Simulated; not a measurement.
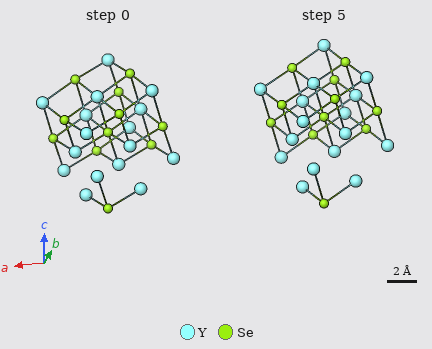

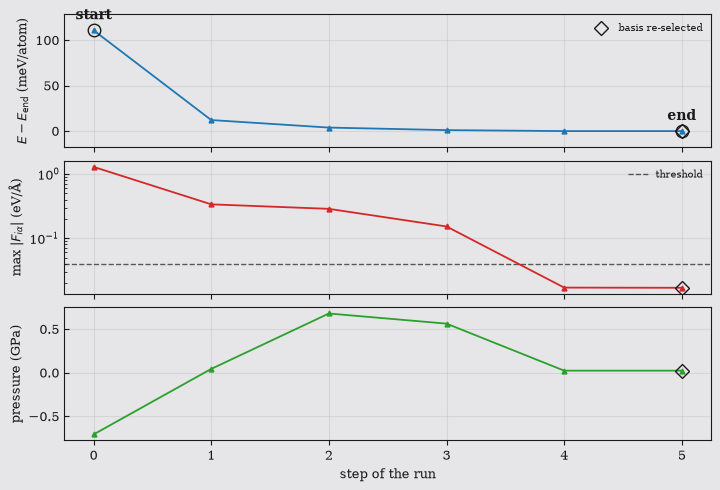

First and last geometry of a relaxation of a crystal of Y3Se2 (built on the tetradymite_166 type) (coarse preliminary run), with the history of the run. Style: ball-and-stick. Shown: the atoms within 5.8 Å of the atom that moves most (axes of the conventional cell (3 times the calculation's cell)), from a free direction. Lengths and directions refer to the drawn axes.

Case: anti-tetradymite type (R-3m, No. 166).

Computed with DFT PBE, scalar-relativistic, plane waves, PAW.

The input:
```yaml
crystal:
  lattice:
    - [2.0297212788, 1.1718601267, 9.4087877147]
    - [-2.0297212788, 1.1718601267, 9.4087877147]
    - [0.0, -2.3437202533, 9.4087877147]
  atoms:
    - { symbol: "Y", position: [0.0, 0.0, 0.0] }
    - { symbol: "Y", position: [0.2095, 0.2095, 0.2095] }
    - { symbol: "Y", position: [0.7905, 0.7905, 0.7905] }
    - { symbol: Se, position: [0.4, 0.4, 0.4] }
    - { symbol: Se, position: [0.6, 0.6, 0.6] }
basis:
  ecutwfc: 420
kpoints:
  mp_grid: { grid: [6, 6, 6] }
hamiltonian:
  xc: pbe
scf:
  occupations: { method: gaussian, width: 0.1 }
  lower_state_search: "off"
output:
  forces: true
  stress: true
  eigenvalues: true
relax:
  adjacent_minimum: "off"
  f_tol: 0.04
  max_steps: 70
  cell: { stress_tol: 0.4 }
```

Command:
```bash
dft run input.yaml --threads 1 --pin off --max-ram 2560MiB --backend cpu --events-out ev --progress --plain --runs-dir out
```

> What do the curves and the structures tell?

It converged. The largest moves relative to the cell, 0.24 Å, are those of Se4 and Se5. Se5 goes along +c. Largest moves by element: Se 0.24 Å, Y 0.12 Å. The drawn cell changes as follows: a = b 4.059 → 3.939 Å (−3.0 %), c 28.226 → 29.742 Å (+5.4 %); the volume changes by −0.8 %. Among the contacts that change: Y2–Y3 3.367 → 3.598 Å, Y1–Se4 3.006 → 2.864 Å, Y2–Se5 2.845 → 2.915 Å. Among the angles between lasting bonds that change: Y2–Se5–Y2 91.0° → 85.0°, Se4–Y3–Se4 91.0° → 85.0°, Y1–Se5–Y2 175.8° → 178.7°. The space group stays R-3m (No. 166). The energy falls by 111 meV per atom in 4 accepted moves (5 points after the start). Largest force component: 1.3 eV/Å at the start, 0.017 eV/Å at the end. The pressure goes from −0.71 to 0.02 GPa. The SCF was repeated once at an unchanged geometry on a basis and grid sized afresh for the cell, which shifted the energy by less than 0.05 meV per atom at most.

| step | E − E(0), meV/atom | largest force component, eV/Å | pressure, GPa | volume, Å³/atom | note |
| --- | --- | --- | --- | --- | --- |
| 0 | 0.00 | 1.2903 | -0.71 | 26.855 |  |
| 1 | -98.73 | 0.3369 | 0.04 | 26.749 |  |
| 2 | -107.02 | 0.2866 | 0.68 | 26.450 |  |
| 3 | -109.80 | 0.1523 | 0.56 | 26.439 |  |
| 4 | -110.89 | 0.0170 | 0.02 | 26.648 |  |
| 5 | -110.88 | 0.0169 | 0.02 | 26.648 | same geometry, new basis |

Limits of the set-up: without a dispersion correction the spacing of layers or molecules that only dispersion holds together is unreliable.

Run time: the PBE cell relaxation behind this (5 atoms in its input) took 61 s on one thread of Arm Neoverse V2, with a peak memory of 0.46 GiB. The host was shared, so the time is rough. The program was a development build.
